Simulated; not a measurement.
**Cl3H3OSiTi: molecular dynamics**

Aim: follow the molecule's vibrations and see whether its bonds hold. The start is relaxed first. Runs: 250 steps of 0.25 fs under a Langevin thermostat at 1000 K; 40 steps of 2.5 fs at constant energy, with velocities drawn for 300 K.

All numbers below are computed with an electronic-structure code (RKS PBE/def2-SVP).

**1. The structure to begin with**

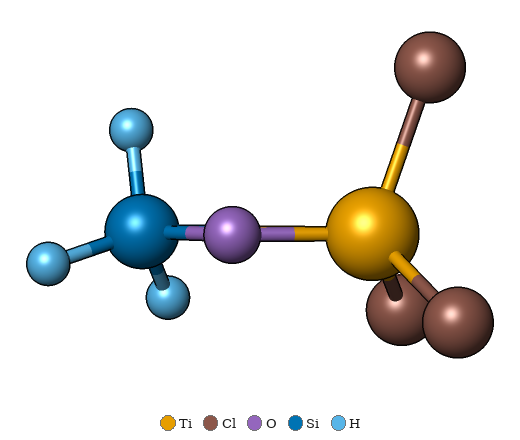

Start, viewed from a chosen angle; titanium amber, chlorine brown, oxygen purple, silicon blue, hydrogen blue.

Coordinates:

```xyz
9

Ti    0.0000    0.0000    0.0000
Cl    0.0000    0.0000    2.3700
O     1.8106    0.0000   -0.6394
Si    2.7169   -1.3762   -0.9666
H     1.8861   -2.3521   -1.6657
H     3.8581   -1.0202   -1.8048
H     3.1955   -1.9538    0.2860
Cl   -1.1163    1.9339   -0.7892
Cl   -1.1163   -1.9339   -0.7892
```

**2. Relaxing the start**

Input file input.yaml:

```yaml
crystal:
  periodic: [false, false, false]
  atoms:
    - { symbol: Ti, position_ang: [0.0, 0.0, 0.0] }
    - { symbol: Cl, position_ang: [0.0, 0.0, 2.37] }
    - { symbol: O, position_ang: [1.8106, 0.0, -0.6394] }
    - { symbol: Si, position_ang: [2.7169, -1.3762, -0.9666] }
    - { symbol: H, position_ang: [1.8861, -2.3521, -1.6657] }
    - { symbol: H, position_ang: [3.8581, -1.0202, -1.8048] }
    - { symbol: H, position_ang: [3.1955, -1.9538, 0.286] }
    - { symbol: Cl, position_ang: [-1.1163, 1.9339, -0.7892] }
    - { symbol: Cl, position_ang: [-1.1163, -1.9339, -0.7892] }
basis:
  gaussian: { orbitals: def2-SVP }
hamiltonian:
  xc: pbe
relax:
  f_tol: 0.02
  max_steps: 40
```

Started as:

```console
> dft run input.yaml --threads 4 --pin off --max-ram 5120MiB --backend cpu --events-out ev --progress --plain --runs-dir out
```

Standard output, cut to the lines that bear on the results:

```text
Warning: RAYON_NUM_THREADS=4 ignored (pool sized by the plan → 4); use --threads N
[...]
Functional definition: PBE
[...]
1478 factors; their error is unknown
[...]
mean field -70617.64953522 eV, -2595.1507540574 hartree, gradient 1.2e-5 eV, S^2 0.000000; 0 other end points of the search recorded, 0 dependent functions left out
[...]
reference -70617.64963075 eV, -2595.1507575680 hartree; 49, 49 occupied and 83, 83 virtual orbitals, 1478 factors
relax step   1: F+E_penalty+E_count = -70617.64953522 eV  Δ(F+E_penalty+E_count) = +0.000e0 eV  max|allowed force component| = 3.442e0 eV/Å  Δτ_max = 0.0000 Å  (55 SCF iters, accepted)
[...]
relax step   5: F+E_penalty+E_count = -70618.71507496 eV  Δ(F+E_penalty+E_count) = -2.302e-2 eV  max|allowed force component| = 3.897e-1 eV/Å  Δτ_max = 0.1640 Å  (38 SCF iters, accepted)
[...]
relax step   9: F+E_penalty+E_count = -70618.74560642 eV  Δ(F+E_penalty+E_count) = -1.843e-3 eV  max|allowed force component| = 7.666e-2 eV/Å  Δτ_max = 0.0587 Å  (31 SCF iters, accepted)
[...]
relax step  13: F+E_penalty+E_count = -70618.74820314 eV  Δ(F+E_penalty+E_count) = -2.753e-4 eV  max|allowed force component| = 4.477e-2 eV/Å  Δτ_max = 0.0335 Å  (31 SCF iters, accepted)
[...]
relax step  17: F+E_penalty+E_count = -70618.74869411 eV  Δ(F+E_penalty+E_count) = -2.437e-5 eV  max|allowed force component| = 2.073e-2 eV/Å  Δτ_max = 0.0112 Å  (31 SCF iters, accepted)
[...]
relax step  18: F+E_penalty+E_count = -70618.74870985 eV  Δ(F+E_penalty+E_count) = -1.574e-5 eV  max|allowed force component| = 1.004e-2 eV/Å  Δτ_max = 0.0021 Å  (23 SCF iters, accepted)
1478 factors; their error is unknown
mean field -70618.74870985 eV, -2595.1911479798 hartree, gradient 2.2e-5 eV, S^2 0.000000; 1 other end points of the search recorded, 0 dependent functions left out
[...]
reference -70618.74880747 eV, -2595.1911515673 hartree; 49, 49 occupied and 83, 83 virtual orbitals, 1478 factors
Total energy: -70618.74880747 eV, -2595.1911515673 hartree
Atom 0 at    -0.181531    -0.101698     0.070276 Å, force     0.002295    -0.003163     0.003256 eV/Å
Atom 1 at    -0.090744     0.183521     2.242976 Å, force     0.000414    -0.000804    -0.000187 eV/Å
Atom 2 at     1.336498    -0.788290    -0.472889 Å, force     0.006974    -0.003169    -0.002075 eV/Å
Atom 3 at     2.809525    -1.447970    -1.005520 Å, force    -0.010035     0.007018     0.005486 eV/Å
Atom 4 at     2.505966    -2.570481    -1.952580 Å, force    -0.000922    -0.005563    -0.001456 eV/Å
Atom 5 at     3.584690    -0.366873    -1.698092 Å, force     0.002693     0.003296    -0.001856 eV/Å
Atom 6 at     3.558700    -1.952420     0.192050 Å, force    -0.000247    -0.000571     0.000259 eV/Å
Atom 7 at    -0.483091     1.825340    -0.931925 Å, force    -0.000425     0.003351    -0.002329 eV/Å
Atom 8 at    -1.805414    -1.483428    -0.443196 Å, force    -0.000747    -0.000396    -0.001097 eV/Å
Dipole moment:     0.504799    -0.227128    -0.181886 e Å
```

Run time: 41 s. Hardware: 4 threads of Arm Neoverse V2, shared host; peak memory 0.23 GiB.

The steps of the relaxation:

```csv
step,energy from step 1 (eV),largest force component (eV/Å)
1,0.0000,3.4420
2,-0.9563,1.3558
3,-1.0177,0.3549
4,-1.0425,0.2996
5,-1.0655,0.3897
6,-1.0862,0.3030
7,-1.0942,0.0840
8x,-1.0904,0.2126
9,-1.0961,0.0767
10,-1.0977,0.0695
11x,-1.0972,0.0891
12,-1.0984,0.0332
13,-1.0987,0.0448
14,-1.0989,0.0338
15,-1.0991,0.0261
16,-1.0991,0.0245
17,-1.0992,0.0207
18,-1.0992,0.0100
```

Step 1 is the start. 2 steps were tried and not accepted (8, 11; marked x where the table lists them).

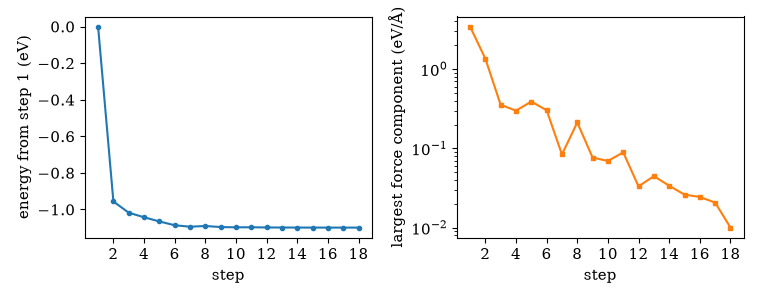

How energy and force went from step to step.

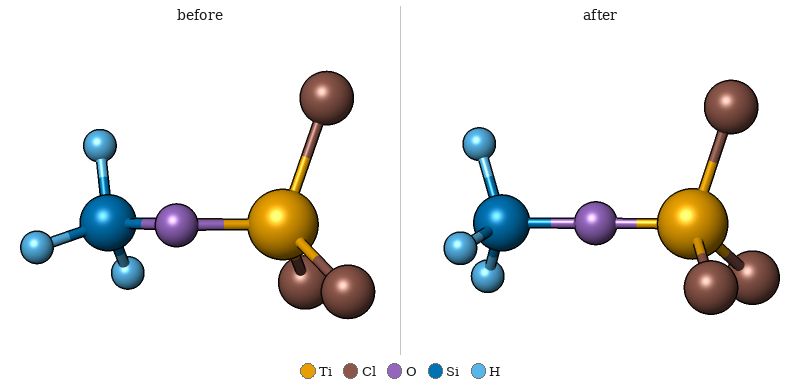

Before and after, at one scale.

After: Bond lengths: Ti1–Cl2 2.193 Å, Ti1–O3 1.752 Å, O3–Si4 1.700 Å, Si4–H5 1.500 Å, Si4–H6 1.500 Å, Si4–H7 1.500 Å, Ti1–Cl8 2.193 Å, Ti1–Cl9 2.193 Å. Angles: Cl2–Ti1–O3 108.8°, Cl2–Ti1–Cl8 110.1°, Cl2–Ti1–Cl9 110.2°, O3–Ti1–Cl8 108.8°, O3–Ti1–Cl9 108.8°, Cl8–Ti1–Cl9 110.2°, Ti1–O3–Si4 179.7°, O3–Si4–H5 108.2°, O3–Si4–H6 108.2°, O3–Si4–H7 108.3°, H5–Si4–H6 110.6°, H5–Si4–H7 110.7°, H6–Si4–H7 110.7°.

Pairs that crossed the distance rule for bonds on the way: moved apart Ti1–Si4.

**3. Run 1**

250 steps of 0.25 fs under a Langevin thermostat at 1000 K, from the relaxed start. H is given a mass of 10 u.

Input file input.yaml:

```yaml
crystal:
  periodic: [false, false, false]
  atoms:
    - { symbol: Ti, position_ang: [-0.181531, -0.101698, 0.070276] }
    - { symbol: Cl, position_ang: [-0.090744, 0.183521, 2.242976] }
    - { symbol: O, position_ang: [1.336498, -0.78829, -0.472889] }
    - { symbol: Si, position_ang: [2.809525, -1.44797, -1.00552] }
    - { symbol: H, position_ang: [2.505966, -2.570481, -1.95258] }
    - { symbol: H, position_ang: [3.58469, -0.366873, -1.698092] }
    - { symbol: H, position_ang: [3.5587, -1.95242, 0.19205] }
    - { symbol: Cl, position_ang: [-0.483091, 1.82534, -0.931925] }
    - { symbol: Cl, position_ang: [-1.805414, -1.483428, -0.443196] }
basis:
  gaussian: { orbitals: def2-SVP }
hamiltonian:
  xc: pbe
md:
  timestep: 0.25
  n_steps: 250
  ensemble: nvt_langevin
  temperature: 1000.0
  initial_velocities: maxwell_boltzmann
  seed: 258901
  friction: 0.02
  masses: [{ species: H, mass: 10.0 }]
```

Started as:

```console
> dft run input.yaml --threads 4 --pin off --max-ram 5120MiB --backend cpu --events-out ev --progress --plain --runs-dir out
```

Standard output, cut to the lines that bear on the results:

```text
Warning: RAYON_NUM_THREADS=4 ignored (pool sized by the plan → 4); use --threads N
[...]
[... 1 set-up line as earlier in the session ...]
[...]
1478 factors; their error is unknown
[...]
mean field -70618.74871224 eV, -2595.1911480677 hartree, gradient 8.2e-6 eV, S^2 0.000000; 0 other end points of the search recorded, 0 dependent functions left out
[...]
reference -70618.74880993 eV, -2595.1911516579 hartree; 49, 49 occupied and 83, 83 virtual orbitals, 1478 factors
md step     0: t =     0.00 fs  T =   888.9 K  F+E_penalty+E_count = -70618.74871224 eV  E_kin = 1.034080 eV  (51 SCF iters)
[...]
md step    31: t =     7.75 fs  T =   466.8 K  F+E_penalty+E_count = -70618.33839832 eV  E_kin = 0.543006 eV  (26 SCF iters)
[...]
md step    62: t =    15.50 fs  T =   616.3 K  F+E_penalty+E_count = -70618.47382793 eV  E_kin = 0.717011 eV  (33 SCF iters)
[...]
md step    93: t =    23.25 fs  T =   311.5 K  F+E_penalty+E_count = -70618.15149274 eV  E_kin = 0.362430 eV  (25 SCF iters)
[...]
md step   122: t =    30.50 fs  T =   878.1 K  F+E_penalty+E_count = -70618.40094624 eV  E_kin = 1.021478 eV  (33 SCF iters)
md step   123: t =    30.75 fs  T =  1010.1 K  F+E_penalty+E_count = -70618.41341301 eV  E_kin = 1.175145 eV  (33 SCF iters)
```

**4. The output, continued: dynamics from the start**

The log, continued, cut to the lines that bear on the results:

```text
md step   124: t =    31.00 fs  T =  1042.8 K  F+E_penalty+E_count = -70618.42492331 eV  E_kin = 1.213089 eV  (32 SCF iters)
[...]
md step   155: t =    38.75 fs  T =   740.5 K  F+E_penalty+E_count = -70618.29239493 eV  E_kin = 0.861421 eV  (26 SCF iters)
[...]
md step   186: t =    46.50 fs  T =   708.1 K  F+E_penalty+E_count = -70618.01931920 eV  E_kin = 0.823703 eV  (26 SCF iters)
[...]
md step   217: t =    54.25 fs  T =   961.5 K  F+E_penalty+E_count = -70618.09165486 eV  E_kin = 1.118563 eV  (26 SCF iters)
[...]
md step   248: t =    62.00 fs  T =   851.7 K  F+E_penalty+E_count = -70618.04454307 eV  E_kin = 0.990781 eV  (28 SCF iters)
md step   249: t =    62.25 fs  T =   845.6 K  F+E_penalty+E_count = -70618.03989737 eV  E_kin = 0.983768 eV  (26 SCF iters)
[...]
md step   250: t =    62.50 fs  T =   845.6 K  F+E_penalty+E_count = -70618.03536266 eV  E_kin = 0.983663 eV  (28 SCF iters)
Total energy: -70618.03545975 eV, -2595.1649365221 hartree
Atom 0 at    -0.049915     0.023088     0.108302 Å, force     1.543799    -0.125038    -2.972534 eV/Å
Atom 1 at    -0.211782     0.137086     2.187296 Å, force     0.108640     0.371262     1.947625 eV/Å
Atom 2 at     1.631674    -0.413696    -0.548733 Å, force    -2.162636     0.364526     1.051796 eV/Å
Atom 3 at     2.935737    -1.359553    -1.026120 Å, force    -1.900992    -0.752427    -2.577768 eV/Å
Atom 4 at     2.339740    -2.649721    -1.893248 Å, force     0.826646     1.250688     1.276596 eV/Å
Atom 5 at     3.653725    -0.528110    -2.017567 Å, force     0.431294     0.117550    -0.241192 eV/Å
Atom 6 at     3.711876    -1.571442     0.136546 Å, force     1.053214    -0.692430     1.353222 eV/Å
Atom 7 at    -0.792192     1.735839    -1.074159 Å, force     0.237138     0.118742     0.359462 eV/Å
Atom 8 at    -1.612538    -1.383192    -0.366669 Å, force    -0.137103    -0.652875    -0.197207 eV/Å
Dipole moment:     0.411777    -0.208627     0.096581 e Å
```

It took 8 min on 4 threads of Arm Neoverse V2, shared host; peak memory 0.22 GiB.

**5. The trajectory**

The trajectory, every 18 steps (energies from step 0):

```csv
time (fs),T (K),potential energy change (meV/atom)
0.0,889,0.0
4.5,862,23.7
9.0,468,47.3
13.5,568,32.5
18.0,574,39.3
22.5,344,63.9
27.0,395,60.0
31.5,939,34.0
36.0,783,37.0
40.5,788,61.1
45.0,739,79.4
49.5,721,81.3
54.0,982,73.6
58.5,755,71.9
62.5,846,79.3
```

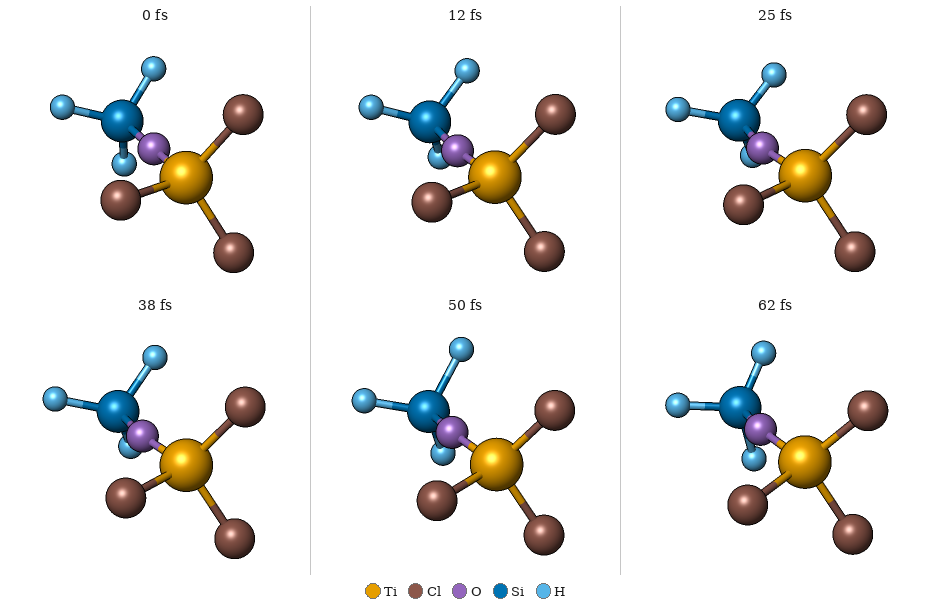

Six frames of the run, seen from a free direction. Sticks join atoms within a bonding distance in each frame.

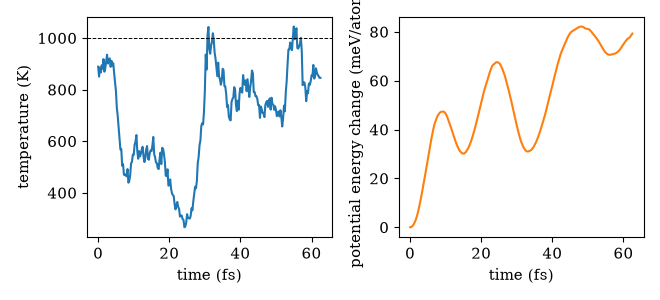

Traces against time; each panel has its own scale. The dashed line is the set temperature.

**6. Snapshots as a file**

Positions (Å) and forces (eV/Å):

```xyz
9
time_fs=7.8 T=467 dE=0.4103
Ti   -0.137   -0.136    0.035   -3.603    2.241    1.984
Cl   -0.111    0.170    2.274    0.153   -0.157   -0.699
O     1.302   -0.692   -0.534    4.384   -2.112   -1.694
Si    2.830   -1.448   -1.048   -0.559    0.700    2.256
H     2.566   -2.624   -1.829   -0.387   -0.768   -0.920
H     3.582   -0.364   -1.706    0.238    0.177   -0.242
H     3.499   -1.988    0.249   -0.286    0.523   -0.667
Cl   -0.529    1.840   -0.927    0.110   -0.363    0.124
Cl   -1.797   -1.484   -0.421   -0.049   -0.241   -0.143
9
time_fs=15.5 T=616 dE=0.2749
Ti   -0.127   -0.146    0.037   -1.173    1.362    0.904
Cl   -0.128    0.161    2.296    0.184   -0.200   -1.063
O     1.386   -0.669   -0.625   -0.413   -0.156    0.092
Si    2.816   -1.414   -1.057    0.853   -0.670    0.817
H     2.599   -2.705   -1.750   -0.241   -0.014   -0.719
H     3.586   -0.336   -1.729    0.291   -0.088   -0.246
H     3.442   -1.970    0.208    0.129    0.486   -0.052
Cl   -0.571    1.833   -0.933    0.155   -0.676    0.334
Cl   -1.802   -1.494   -0.411    0.217   -0.043   -0.067
9
time_fs=23.5 T=312 dE=0.6001
Ti   -0.114   -0.131    0.065   -0.153    0.524    0.004
Cl   -0.145    0.170    2.313    0.202   -0.169   -1.044
O     1.464   -0.634   -0.649   -3.709    1.303    1.326
Si    2.832   -1.371   -1.034    1.640   -2.202   -2.270
H     2.634   -2.781   -1.742   -0.100    1.271   -0.082
H     3.599   -0.338   -1.798    0.294   -0.222   -0.071
H     3.414   -1.930    0.130    1.069   -0.126    1.676
Cl   -0.604    1.806   -0.938    0.170   -0.609    0.394
Cl   -1.807   -1.492   -0.406    0.587    0.231    0.068
9
time_fs=31.2 T=958 dE=0.3141
Ti   -0.109   -0.119    0.080   -0.962    0.924    0.080
Cl   -0.147    0.172    2.291    0.213   -0.074   -0.510
O     1.449   -0.528   -0.608   -0.199   -0.536    0.085
Si    2.848   -1.366   -1.045    0.201   -0.479   -0.978
H     2.662   -2.739   -1.732   -0.335    0.846   -0.202
H     3.653   -0.359   -1.847   -0.057   -0.398    0.169
H     3.452   -1.881    0.166    0.668    0.125    1.034
Cl   -0.644    1.771   -0.963    0.113   -0.344    0.342
Cl   -1.780   -1.479   -0.386    0.357   -0.063   -0.021
9
time_fs=39.0 T=717 dE=0.4691
Ti   -0.120   -0.105    0.098   -1.299    1.337   -0.104
Cl   -0.162    0.176    2.236    0.190    0.111    0.716
O     1.429   -0.422   -0.549    2.587   -1.918   -1.134
Si    2.842   -1.360   -1.080    0.357    0.649    1.827
H     2.607   -2.680   -1.765   -0.424    0.324   -0.225
H     3.709   -0.381   -1.896   -0.428   -0.523    0.324
H     3.538   -1.823    0.294   -0.497    0.611   -1.231
Cl   -0.673    1.729   -0.968   -0.082    0.220    0.096
Cl   -1.732   -1.450   -0.362   -0.404   -0.810   -0.270
9
time_fs=47.0 T=739 dE=0.7336
Ti   -0.133   -0.067    0.110    0.877    0.614   -1.932
Cl   -0.179    0.150    2.170    0.111    0.398    2.458
O     1.481   -0.410   -0.511    1.041   -1.413   -0.671
Si    2.835   -1.361   -1.087    0.936    0.583    2.104
H     2.504   -2.678   -1.802   -0.148    0.611    0.211
H     3.736   -0.423   -1.948   -0.625   -0.614    0.404
H     3.656   -1.719    0.359   -0.973    0.348   -1.966
Cl   -0.689    1.698   -0.993   -0.241    0.789   -0.167
Cl   -1.680   -1.428   -0.338   -0.978   -1.315   -0.441
9
time_fs=54.8 T=1003 dE=0.6470
Ti   -0.102   -0.020    0.124    1.922    0.159   -3.570
Cl   -0.191    0.138    2.161    0.080    0.467    3.101
O     1.556   -0.423   -0.549   -1.194   -0.220    0.489
Si    2.877   -1.357   -1.059    0.127   -0.773    0.354
H     2.403   -2.693   -1.855    0.461    1.290    0.905
H     3.710   -0.491   -1.983   -0.099   -0.222    0.113
H     3.683   -1.641    0.281   -0.510   -0.048   -1.147
Cl   -0.741    1.712   -1.032   -0.041    0.477    0.110
Cl   -1.639   -1.401   -0.336   -0.747   -1.130   -0.357
9
time_fs=62.5 T=846 dE=0.7133
Ti   -0.050    0.023    0.108    1.544   -0.125   -2.973
Cl   -0.212    0.137    2.187    0.109    0.371    1.948
O     1.632   -0.414   -0.549   -2.163    0.364    1.052
Si    2.936   -1.360   -1.026   -1.901   -0.752   -2.578
H     2.340   -2.650   -1.893    0.827    1.251    1.277
H     3.654   -0.528   -2.018    0.431    0.118   -0.241
H     3.712   -1.571    0.137    1.053   -0.692    1.353
Cl   -0.792    1.736   -1.074    0.237    0.119    0.359
Cl   -1.613   -1.383   -0.367   -0.137   -0.653   -0.197
```

Reading of run 1. Against a set 1000 K the second half averages 821 K with a spread of 94 K; 65 meV/atom has gone into potential energy, and a thermostat that acts over some 50 fs has not made it up in 62 fs. No bond forms or breaks.

**7. Run 2**

40 steps of 2.5 fs at constant energy, with velocities drawn for 300 K, starting from the last frame of an earlier run, with new velocities.

Input file input.yaml:

```yaml
crystal:
  periodic: [false, false, false]
  atoms:
    - { symbol: Ti, position_ang: [-0.049915, 0.023088, 0.108302] }
    - { symbol: Cl, position_ang: [-0.211782, 0.137086, 2.187296] }
    - { symbol: O, position_ang: [1.631674, -0.413696, -0.548733] }
    - { symbol: Si, position_ang: [2.935737, -1.359553, -1.02612] }
    - { symbol: H, position_ang: [2.33974, -2.649721, -1.893248] }
    - { symbol: H, position_ang: [3.653725, -0.52811, -2.017567] }
    - { symbol: H, position_ang: [3.711876, -1.571442, 0.136546] }
    - { symbol: Cl, position_ang: [-0.792192, 1.735839, -1.074159] }
    - { symbol: Cl, position_ang: [-1.612538, -1.383192, -0.366669] }
basis:
  gaussian: { orbitals: def2-SVP }
hamiltonian:
  xc: pbe
md:
  timestep: 2.5
  n_steps: 40
  ensemble: nve
  temperature: 300.0
  initial_velocities: maxwell_boltzmann
  seed: 50564
```

Started as:

```console
> dft run input.yaml --threads 4 --pin off --max-ram 5120MiB --backend cpu --events-out ev --progress --plain --runs-dir out
```

Standard output, cut to the lines that bear on the results:

```text
Warning: RAYON_NUM_THREADS=4 ignored (pool sized by the plan → 4); use --threads N
[...]
[... 1 set-up line as earlier in the session ...]
[...]
1478 factors; their error is unknown
[...]
mean field -70618.03537713 eV, -2595.1649334859 hartree, gradient 1.9e-5 eV, S^2 0.000000; 0 other end points of the search recorded, 0 dependent functions left out
[...]
reference -70618.03547430 eV, -2595.1649370571 hartree; 49, 49 occupied and 83, 83 virtual orbitals, 1478 factors
md step     0: t =     0.00 fs  T =   300.0 K  F+E_penalty+E_count = -70618.03537713 eV  E_kin = 0.271446 eV  conserved = -70617.76393113 eV  (52 SCF iters)
[...]
md step    10: t =    25.00 fs  T =   574.5 K  F+E_penalty+E_count = -70618.32910337 eV  E_kin = 0.519801 eV  conserved = -70617.80930213 eV  (34 SCF iters)
[...]
md step    20: t =    50.00 fs  T =   585.0 K  F+E_penalty+E_count = -70618.34509133 eV  E_kin = 0.529337 eV  conserved = -70617.81575431 eV  (31 SCF iters)
[...]
Total energy: -70618.35480782 eV, -2595.1766723471 hartree
Atom 0 at    -0.266469    -0.015365    -0.007673 Å, force     0.690320    -1.772875     1.454500 eV/Å
Atom 1 at     0.124463     0.161674     2.195928 Å, force    -0.377693     0.249387    -0.548991 eV/Å
Atom 2 at     1.235684    -0.825344    -0.430296 Å, force    -2.596497     0.431910     0.438110 eV/Å
Atom 3 at     2.783991    -0.970124    -0.891864 Å, force     2.182354    -0.542812     0.156983 eV/Å
Atom 4 at     2.818018    -2.164119    -1.841949 Å, force     0.268955     0.463576     0.110440 eV/Å
Atom 5 at     3.088962     0.395902    -1.430913 Å, force     0.388444    -0.141056    -0.313887 eV/Å
Atom 6 at     3.621325    -1.242887     0.390311 Å, force    -0.281274     0.083473    -0.755263 eV/Å
Atom 7 at    -0.379579     1.806274    -1.117213 Å, force    -0.166170     0.879096    -0.494831 eV/Å
Atom 8 at    -1.765021    -1.598457    -0.360821 Å, force    -0.108439     0.349302    -0.047062 eV/Å
Dipole moment:     0.355926     0.011733    -0.273055 e Å
```

It took 83 s on 4 threads of Arm Neoverse V2, shared host; peak memory 0.22 GiB.

(Part 1 of 2 ends here.)
